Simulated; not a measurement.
# Run report: Si2NH9F2, geometry relaxation

Si2NH9F2, computed with RKS r2SCAN-D4/def2-SVP.

The input holds or restrains some coordinates. It belongs to a series of runs on one base structure; here: pulled along the bonds that form and break, towards end B. Figures and captions count atoms from 1; the log counts them from 0 in places.

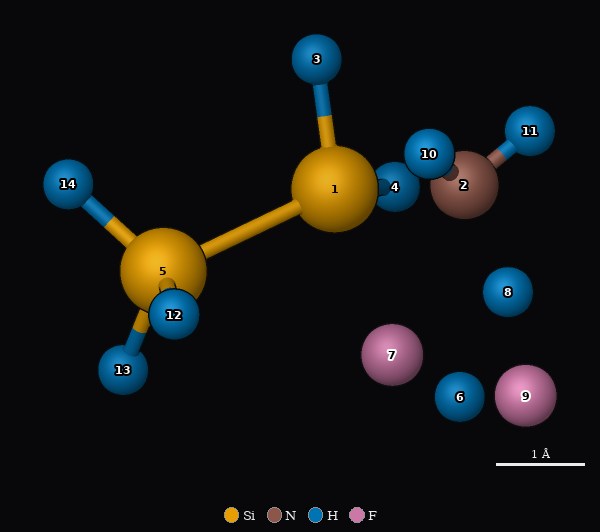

**Figure 1.** The input geometry (ball-and-stick view, seen at a tilt; atoms are numbered from 1 in the order of the input). Bond lengths as drawn: H–N 1.01 Å, H–Si 1.46 to 1.50 Å and Si–Si 2.31 Å.

### The input
```yaml
crystal:
  periodic: [false, false, false]
  atoms:
    - { symbol: Si, position_ang: [-1.0106, -0.2466, -0.3156] }
    - { symbol: "N", position_ang: [0.5864, -1.5292, 0.2352] }
    - { symbol: H, position_ang: [-1.3112, -1.1496, -1.4813] }
    - { symbol: H, position_ang: [-2.1539, -0.5822, 0.5241] }
    - { symbol: Si, position_ang: [-0.2006, 1.6792, -1.2946] }
    - { symbol: H, position_ang: [0.4909, 0.2947, 2.0358] }
    - { symbol: F, position_ang: [-0.483, 0.6121, 1.4178] }
    - { symbol: H, position_ang: [1.2108, -1.0639, 1.3184] }
    - { symbol: F, position_ang: [1.4575, -0.3703, 2.2746] }
    - { symbol: H, position_ang: [1.2405, -1.6042, -0.5287] }
    - { symbol: H, position_ang: [0.2201, -2.4472, 0.4341] }
    - { symbol: H, position_ang: [1.2685, 1.7511, -1.2897] }
    - { symbol: H, position_ang: [-0.6879, 2.8925, -0.6343] }
    - { symbol: H, position_ang: [-0.6276, 1.7636, -2.6958] }
basis:
  gaussian: { orbitals: def2-SVP }
hamiltonian:
  xc: r2scan
  dispersion: d4
relax:
  f_tol: 0.15
  max_steps: 25
  restrain:
    - { distance: [0, 6], at: 1.68, k: 30.0 }
    - { distance: [5, 8], at: 0.88, k: 30.0 }
    - { distance: [7, 1], at: 1.02, k: 30.0 }
    - { distance: [0, 1], at: 3.12, k: 30.0 }
    - { distance: [5, 6], at: 2.18, k: 30.0 }
    - { distance: [7, 8], at: 2.18, k: 30.0 }
```

Run on 4 threads of Arm Neoverse N1, 16 GiB of memory available, shared host.

Launched with:
```bash
dft run input.yaml --threads 4 --pin off --max-ram 5120MiB --backend cpu --events-out ev --progress --plain --runs-dir out
```

### Output
```
The last accepted step is kept in [file] (removed where the run ends without a failure and the disk answers)
Engine: dft, aarch64-unknown-linux-gnu
Functional definition: r2SCAN
  parameter k0 = 0.174
  parameter k1 = 0.065
  parameter a1 = 4.9479
  exchange = r2scan_x(k0 = k0, k1 = k1, a1 = a1)
  correlation = r2scan_c
1382 factors; their error is unknown
mean field evaluation 1: about -22804.7391 eV, gradient 5.7e1 eV
mean field evaluation 2: about -22794.8387 eV, gradient 8.6e1 eV
mean field evaluation 4: about -22810.7864 eV, gradient 5.3e0 eV
mean field evaluation 8: about -22810.8349 eV, gradient 1.2e-1 eV
mean field evaluation 16: about -22810.7345 eV, gradient 1.5e-4 eV
mean field -22810.73454423 eV, -838.2790328294 hartree, gradient 6.3e-5 eV, S^2 0.000000; 0 other end points of the search recorded, 0 dependent functions left out
the calculation of the forces begins
reference -22810.73455529 eV, -838.2790332356 hartree; 31, 31 occupied and 92, 92 virtual orbitals, 1382 factors
relax step   1: F+E_penalty+E_count = -22810.80654279 eV  Δ(F+E_penalty+E_count) = +0.000e0 eV  max|allowed force component| = 2.481e0 eV/Å  E_restraint = 48.26647786 eV  max|allowed force component, restraints' pulls added| = 3.226e1 eV/Å  Δτ_max = 0.0000 Å  (28 SCF iters, accepted)
  distance Si 0 - F 6 = 2.0051 Å
  distance H 5 - F 8 = 1.1973 Å
  distance H 7 - N 1 = 1.3341 Å
  distance Si 0 - N 1 = 2.1210 Å
  distance H 5 - F 6 = 1.1963 Å
  distance H 7 - F 8 = 1.2068 Å
these checks for a lower state are left out or cut short: starts, cluster_reference, orbital_swaps, neighbouring_geometries, increment
1382 factors; their error is unknown
mean field -22810.43427922 eV, -838.2679982935 hartree, gradient 2.7e-5 eV, S^2 0.000000; 0 other end points of the search recorded, 0 dependent functions left out
[... from here on the field's lines of each further geometry are left out, up to the last ...]
relax step   2: F+E_penalty+E_count = -22810.50524751 eV  Δ(F+E_penalty+E_count) = +3.013e-1 eV  max|allowed force component| = 2.295e0 eV/Å  E_restraint = 19.17694148 eV  max|allowed force component, restraints' pulls added| = 2.105e1 eV/Å  Δτ_max = 0.1949 Å  (35 SCF iters, accepted)
relax step   3: F+E_penalty+E_count = -22809.54272719 eV  Δ(F+E_penalty+E_count) = +9.625e-1 eV  max|allowed force component| = 5.400e0 eV/Å  E_restraint = 4.29579901 eV  max|allowed force component, restraints' pulls added| = 9.518e0 eV/Å  Δτ_max = 0.1948 Å  (34 SCF iters, accepted)
relax step   4: F+E_penalty+E_count = -22809.72367697 eV  Δ(F+E_penalty+E_count) = -1.809e-1 eV  max|allowed force component| = 1.862e0 eV/Å  E_restraint = 0.57696144 eV  max|allowed force component, restraints' pulls added| = 3.179e0 eV/Å  Δτ_max = 0.1950 Å  (30 SCF iters, accepted)
relax step   5: F+E_penalty+E_count = -22810.17374889 eV  Δ(F+E_penalty+E_count) = -4.501e-1 eV  max|allowed force component| = 1.127e0 eV/Å  E_restraint = 0.06014054 eV  max|allowed force component, restraints' pulls added| = 8.145e-1 eV/Å  Δτ_max = 0.1948 Å  (30 SCF iters, accepted)
relax step   6: F+E_penalty+E_count = -22810.62358108 eV  Δ(F+E_penalty+E_count) = -4.498e-1 eV  max|allowed force component| = 7.966e-1 eV/Å  E_restraint = 0.04876050 eV  max|allowed force component, restraints' pulls added| = 9.090e-1 eV/Å  Δτ_max = 0.1999 Å  (35 SCF iters, accepted)
relax step   7: F+E_penalty+E_count = -22810.96432743 eV  Δ(F+E_penalty+E_count) = -3.407e-1 eV  max|allowed force component| = 7.580e-1 eV/Å  E_restraint = 0.03477211 eV  max|allowed force component, restraints' pulls added| = 5.701e-1 eV/Å  Δτ_max = 0.1993 Å  (28 SCF iters, accepted)
relax step   8: F+E_penalty+E_count = -22811.29424002 eV  Δ(F+E_penalty+E_count) = -3.299e-1 eV  max|allowed force component| = 6.780e-1 eV/Å  E_restraint = 0.03098335 eV  max|allowed force component, restraints' pulls added| = 6.762e-1 eV/Å  Δτ_max = 0.1999 Å  (29 SCF iters, accepted)
relax step   9: F+E_penalty+E_count = -22811.46672377 eV  Δ(F+E_penalty+E_count) = -1.725e-1 eV  max|allowed force component| = 8.134e-1 eV/Å  E_restraint = 0.02231705 eV  max|allowed force component, restraints' pulls added| = 3.690e-1 eV/Å  Δτ_max = 0.1950 Å  (28 SCF iters, accepted)
relax step  10: F+E_penalty+E_count = -22811.57875435 eV  Δ(F+E_penalty+E_count) = -1.120e-1 eV  max|allowed force component| = 9.188e-1 eV/Å  E_restraint = 0.02089684 eV  max|allowed force component, restraints' pulls added| = 2.749e-1 eV/Å  Δτ_max = 0.1999 Å  (28 SCF iters, accepted)
relax step  11: F+E_penalty+E_count = -22811.66658770 eV  Δ(F+E_penalty+E_count) = -8.783e-2 eV  max|allowed force component| = 8.112e-1 eV/Å  E_restraint = 0.02238790 eV  max|allowed force component, restraints' pulls added| = 5.321e-1 eV/Å  Δτ_max = 0.1944 Å  (28 SCF iters, accepted)
relax step  12: F+E_penalty+E_count = -22811.75545253 eV  Δ(F+E_penalty+E_count) = -8.886e-2 eV  max|allowed force component| = 9.452e-1 eV/Å  E_restraint = 0.02154288 eV  max|allowed force component, restraints' pulls added| = 2.193e-1 eV/Å  Δτ_max = 0.1996 Å  (27 SCF iters, accepted)
relax step  13: F+E_penalty+E_count = -22811.78453128 eV  Δ(F+E_penalty+E_count) = -2.908e-2 eV  max|allowed force component| = 1.112e0 eV/Å  E_restraint = 0.02009656 eV  max|allowed force component, restraints' pulls added| = 9.198e-2 eV/Å  Δτ_max = 0.1999 Å  (28 SCF iters, accepted)
relax step  14: F+E_penalty+E_count = -22811.80509831 eV  Δ(F+E_penalty+E_count) = -2.057e-2 eV  max|allowed force component| = 6.174e-1 eV/Å  E_restraint = 0.03512835 eV  max|allowed force component, restraints' pulls added| = 8.358e-1 eV/Å  Δτ_max = 0.1964 Å  (28 SCF iters, accepted)
relax step  15: F+E_penalty+E_count = -22811.81664016 eV  Δ(F+E_penalty+E_count) = -1.154e-2 eV  max|allowed force component| = 8.742e-1 eV/Å  E_restraint = 0.02667588 eV  max|allowed force component, restraints' pulls added| = 4.674e-1 eV/Å  Δτ_max = 0.0918 Å  (29 SCF iters, accepted)
the calculation of the forces begins
reference -22811.75156646 eV, -838.3164077068 hartree; 31, 31 occupied and 92, 92 virtual orbitals, 1382 factors
relax step  16: F+E_penalty+E_count = -22811.81963857 eV  Δ(F+E_penalty+E_count) = -2.998e-3 eV  max|allowed force component| = 1.195e0 eV/Å  E_restraint = 0.02098360 eV  max|allowed force component, restraints' pulls added| = 3.583e-2 eV/Å  Δτ_max = 0.0698 Å  (29 SCF iters, accepted)
  distance Si 0 - F 6 = 1.6654 Å
  distance H 5 - F 8 = 0.9126 Å
  distance H 7 - N 1 = 1.0214 Å
  distance Si 0 - N 1 = 3.1144 Å
  distance H 5 - F 6 = 2.1707 Å
  distance H 7 - F 8 = 2.1776 Å
1382 factors; their error is unknown
mean field evaluation 128: about -22811.7516 eV, gradient 2.1e-5 eV
```

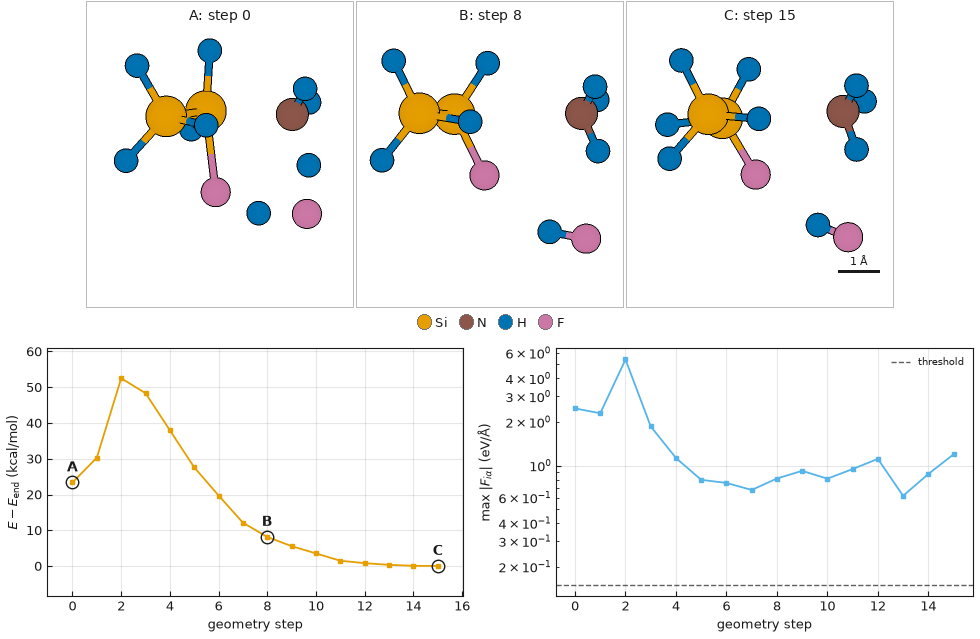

**Figure 2.** Frames of the restrained relaxation (ball-and-stick view, seen at a tilt) above the curves, on which the letters mark them (the first geometry is step 0 here and step 1 in the log).

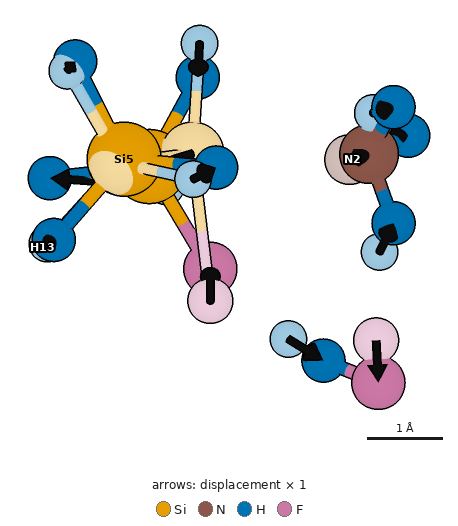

**Figure 3.** Start (faint) and end (solid) with the displacements as black arrows, at true length (ball-and-stick view, seen at a tilt). The two geometries are laid on each other by the best rigid fit. H4 moves most after the best rigid fit: 1.61 Å. By element the largest moves are H 1.61 Å, F 1.03 Å, Si 0.68 Å, N 0.57 Å. Distances before and after: Si1–F7 2.005 → 1.665 Å, N2–H8 1.334 → 1.021 Å, H6–F9 1.197 → 0.913 Å, Si1–H4 1.458 → 1.498 Å. New bonds form: H6–F9 (1.20 → 0.91 Å), N2–H8 (1.33 → 1.02 Å). Among the angles that change: H3–Si1–F7 168.3° → 109.9°, H4–Si1–Si5 135.4° → 107.7°, Si5–Si1–F7 85.2° → 112.1°. After 15 geometry steps the energy has fallen by 23.4 kcal/mol. The largest force component goes from 2.5 to 1.2 eV/Å. (Atoms are counted from 1 in the order of the input.)

```
mean field -22811.75155461 eV, -838.3164072713 hartree, gradient 2.1e-5 eV, S^2 0.000000; 1 other end points of the search recorded, 0 dependent functions left out
the calculation of the forces begins
reference -22811.75156646 eV, -838.3164077068 hartree; 31, 31 occupied and 92, 92 virtual orbitals, 1382 factors
Total energy: -22811.81965042 eV, -838.3189097463 hartree
Atom 0 at    -1.611913     0.057977    -0.171998 Å, force     0.246037    -0.160180     0.453324 eV/Å
Atom 1 at     1.102119    -1.455097     0.037938 Å, force    -0.149391     0.102986    -0.037993 eV/Å
Atom 2 at    -1.741049    -1.283401    -0.801226 Å, force     0.006984     0.005600    -0.005563 eV/Å
Atom 3 at    -2.982338     0.660193    -0.108077 Å, force     0.011233     0.009372    -0.010524 eV/Å
Atom 4 at    -0.225061     1.561500    -1.308874 Å, force     0.004703    -0.001285    -0.002620 eV/Å
Atom 5 at     0.700621    -0.014083     2.507104 Å, force    -1.194740     0.096107    -0.426498 eV/Å
Atom 6 at    -1.180913    -0.104468     1.428479 Å, force     0.132992     0.063845    -0.257439 eV/Å
Atom 7 at     1.640372    -1.089133     0.825036 Å, force     0.002366     0.046555     0.081698 eV/Å
Atom 8 at     1.567872    -0.116455     2.772012 Å, force     0.940909    -0.132225     0.214885 eV/Å
Atom 9 at     1.762869    -1.555729    -0.733078 Å, force     0.003113    -0.002874    -0.018784 eV/Å
Atom 10 at     0.841086    -2.404388     0.306621 Å, force    -0.009039    -0.026596     0.002600 eV/Å
Atom 11 at     1.230819     1.252314    -1.235812 Å, force     0.000633    -0.009078     0.009189 eV/Å
Atom 12 at    -0.451322     2.940373    -0.772830 Å, force    -0.000472     0.000820    -0.007475 eV/Å
Atom 13 at    -0.653262     1.550397    -2.745295 Å, force     0.004671     0.006952     0.005200 eV/Å
Dipole moment:     0.041816    -0.261900    -0.330686 e Å
```

### Trajectory as extended XYZ (Å, eV, eV/Å), 7 of the 16 frames kept, from step=1 to step=16
```
14
Properties=species:S:1:pos:R:3:forces:R:3 step=1 energy=-22810.80654
Si   -1.0106   -0.2466   -0.3156    1.9064  -2.0254   0.7343
N     0.5864   -1.5292    0.2352   -0.4377   2.4809   1.5114
H    -1.3112   -1.1496   -1.4813    0.0238  -0.0197  -0.3791
H    -2.1539   -0.5822    0.5241   -0.6910   0.1002   0.1593
Si   -0.2006    1.6792   -1.2946   -0.2868   0.2155   0.0220
H     0.4909    0.2947    2.0358    0.0551  -0.6735  -0.7186
F    -0.4830    0.6121    1.4178    1.0785   0.2477   0.8507
H     1.2108   -1.0639    1.3184   -1.0887  -0.4053  -1.4731
F     1.4575   -0.3703    2.2746   -0.7775   0.6969  -0.0298
H     1.2405   -1.6042   -0.5287    0.2825  -0.1967  -0.5375
H     0.2201   -2.4472    0.4341   -0.2439  -0.6051  -0.0577
H     1.2685    1.7511   -1.2897    0.5002  -0.1873   0.1336
H    -0.6879    2.8925   -0.6343   -0.1766   0.4257   0.3385
H    -0.6276    1.7636   -2.6958   -0.1444  -0.0539  -0.5539
14
Properties=species:S:1:pos:R:3:forces:R:3 step=3 energy=-22809.54273
Si   -1.2669   -0.0128   -0.3424    1.5410  -2.1373   0.4005
N     0.8400   -1.7178    0.3291   -3.3327  -1.2933  -4.4690
H    -1.3040   -1.1306   -1.4698    0.3263   0.5460   0.5611
H    -2.2264   -0.5879    0.5390   -2.0967  -0.4236   0.0865
Si   -0.2079    1.7145   -1.3113   -0.2822   0.9873  -0.7175
H     0.7734    0.2149    2.2322   -5.3999   2.7706  -2.2617
F    -0.7387    0.6624    1.1668    1.2462   0.0425   0.2956
H     1.1867   -1.2864    1.0729    2.2494   2.1509   4.2626
F     1.4854   -0.1430    2.5354    5.1186  -2.5077   2.2339
H     1.2799   -1.6328   -0.5615    0.5452  -0.1050  -0.3950
H     0.2241   -2.5001    0.4352   -0.0060  -0.4504   0.2010
H     1.2773    1.7404   -1.2828    0.1394  -0.3676   0.2287
H    -0.6927    2.9130   -0.6251   -0.0524   0.6162   0.1726
H    -0.6303    1.7661   -2.7176    0.0038   0.1713  -0.5994
14
Properties=species:S:1:pos:R:3:forces:R:3 step=6 energy=-22810.62358
Si   -1.3736    0.0247   -0.3817    0.4274  -0.6957   0.6058
N     0.9441   -1.8959    0.3288   -0.7966   0.5139  -0.0733
H    -1.2614   -1.0913   -1.4320    0.3974   0.1268   0.5439
H    -2.6060   -0.4420    0.3331   -0.4759   0.4844  -0.5519
Si   -0.3588    1.8474   -1.4266   -0.1658   0.0898  -0.0029
H     0.9537    0.3060    2.4891   -0.4643   0.1442  -0.3095
F    -0.6806    0.5208    1.0835    0.6533  -0.4637  -0.0160
H     1.3444   -1.4449    1.1395    0.1191  -0.0864   0.0501
F     1.6923   -0.1293    2.8343    0.2043  -0.1758   0.0158
H     1.3363   -1.7218   -0.5830    0.1060  -0.2463   0.0670
H     0.2775   -2.6464    0.4602    0.3572   0.0406  -0.0985
H     1.1352    1.6730   -1.2680   -0.3216  -0.1549   0.0375
H    -0.7383    3.0836   -0.7020   -0.0136   0.2619  -0.0500
H    -0.6651    1.9161   -2.8754   -0.0270   0.1613  -0.2182
14
Properties=species:S:1:pos:R:3:forces:R:3 step=9 energy=-22811.46672
Si   -1.4148    0.0994   -0.3519    0.0731  -0.0661   0.4010
N     0.9107   -1.8598    0.3306    0.1174  -0.0415  -0.2508
H    -1.1039   -1.1038   -1.1811   -0.0555   0.0251   0.2219
H    -2.8723   -0.0082    0.0394    0.2883   0.2301  -0.2197
Si   -0.4933    1.9319   -1.4729    0.1084   0.0244   0.0286
H     0.9916    0.2242    2.5217   -0.8134   0.3077  -0.5076
F    -0.6610    0.3481    1.1167   -0.1200  -0.2019  -0.1402
H     1.4446   -1.5854    1.1608   -0.0585  -0.0840  -0.1252
F     1.7254   -0.2201    2.8421    0.6334  -0.3753   0.2719
H     1.5666   -1.9593   -0.4544   -0.1385  -0.0377   0.3690
H     0.5115   -2.7873    0.5014    0.1899   0.1584   0.0205
H     0.9803    1.6768   -1.3116   -0.1012   0.0307  -0.0378
H    -0.7986    3.2321   -0.8060   -0.0471   0.0221  -0.0267
H    -0.7869    2.0114   -2.9348   -0.0764   0.0078  -0.0051
14
Properties=species:S:1:pos:R:3:forces:R:3 step=11 energy=-22811.66659
Si   -1.4718    0.0970   -0.2854   -0.0142   0.0023   0.5790
N     1.0302   -1.7173    0.2065    0.3085  -0.1243  -0.1013
H    -1.3084   -1.2189   -0.9648   -0.1177   0.0520   0.1496
H    -2.9616    0.3394   -0.0991    0.4310   0.0188  -0.0822
Si   -0.4071    1.8307   -1.4526    0.0856   0.0475   0.0481
H     0.9405    0.1051    2.4947   -0.8112   0.2507  -0.4556
F    -0.8658    0.1718    1.2762   -0.1611  -0.1220  -0.5073
H     1.4995   -1.4808    1.0863   -0.0407   0.0473  -0.0442
F     1.6979   -0.2464    2.8737    0.5769  -0.2891   0.2365
H     1.7868   -1.9506   -0.4510   -0.2431   0.0581   0.2011
H     0.5550   -2.6068    0.3937    0.0693   0.1427  -0.0536
H     1.0786    1.6492   -1.3644   -0.0899   0.0030  -0.0230
H    -0.7639    3.1389   -0.8193    0.0196  -0.0155  -0.0006
H    -0.8101    1.8886   -2.8945   -0.0130  -0.0715   0.0534
14
Properties=species:S:1:pos:R:3:forces:R:3 step=13 energy=-22811.78453
Si   -1.5212    0.0804   -0.2119    0.1800  -0.1922   0.4545
N     1.1308   -1.5279    0.0830   -0.1069   0.1196  -0.1084
H    -1.5595   -1.2708   -0.8303   -0.0221   0.0149  -0.0355
H    -2.9345    0.5690   -0.1231    0.0054   0.0250   0.0000
Si   -0.3012    1.6931   -1.3938    0.0857  -0.0724   0.0684
H     0.7533   -0.0001    2.5864   -1.1118   0.2186  -0.4605
F    -1.0531   -0.0507    1.3822    0.0959   0.0944  -0.2809
H     1.6515   -1.2429    0.9135   -0.0154   0.0566   0.1018
F     1.5962   -0.2360    2.8448    0.9002  -0.2602   0.2451
H     1.8286   -1.8222   -0.6031   -0.0723  -0.0057   0.0296
H     0.6230   -2.3720    0.3548    0.0784   0.0029  -0.0141
H     1.1738    1.4668   -1.3685   -0.0258   0.0050  -0.0034
H    -0.6054    3.0415   -0.8221    0.0151   0.0048  -0.0033
H    -0.7824    1.6718   -2.8119   -0.0063  -0.0112   0.0066
14
Properties=species:S:1:pos:R:3:forces:R:3 step=16 energy=-22811.81964
Si   -1.6119    0.0580   -0.1720    0.2460  -0.1602   0.4533
N     1.1021   -1.4551    0.0379   -0.1494   0.1030  -0.0380
H    -1.7410   -1.2834   -0.8012    0.0070   0.0056  -0.0056
H    -2.9823    0.6602   -0.1081    0.0112   0.0094  -0.0105
Si   -0.2251    1.5615   -1.3089    0.0047  -0.0013  -0.0026
H     0.7006   -0.0141    2.5071   -1.1947   0.0961  -0.4265
F    -1.1809   -0.1045    1.4285    0.1330   0.0638  -0.2574
H     1.6404   -1.0891    0.8250    0.0024   0.0466   0.0817
F     1.5679   -0.1165    2.7720    0.9409  -0.1322   0.2149
H     1.7629   -1.5557   -0.7331    0.0031  -0.0029  -0.0188
H     0.8411   -2.4044    0.3066   -0.0090  -0.0266   0.0026
H     1.2308    1.2523   -1.2358    0.0006  -0.0091   0.0092
H    -0.4513    2.9404   -0.7728   -0.0005   0.0008  -0.0075
H    -0.6533    1.5504   -2.7453    0.0047   0.0070   0.0052
```

### Summary

```json
{"quantity": "outcome", "value": "converged under the restraints of the input"}
{"quantity": "total energy", "value": "−22811.8197 eV"}
{"quantity": "mean-field energy", "value": "−22811.7516 eV"}
{"quantity": "largest force (length of the vector) at the end, held atoms and coordinates included", "value": "1.272 eV/Å"}
{"quantity": "wall time", "value": "68 s (CPU time 4.2 min)"}
{"quantity": "peak memory", "value": "0.21 GiB"}
```
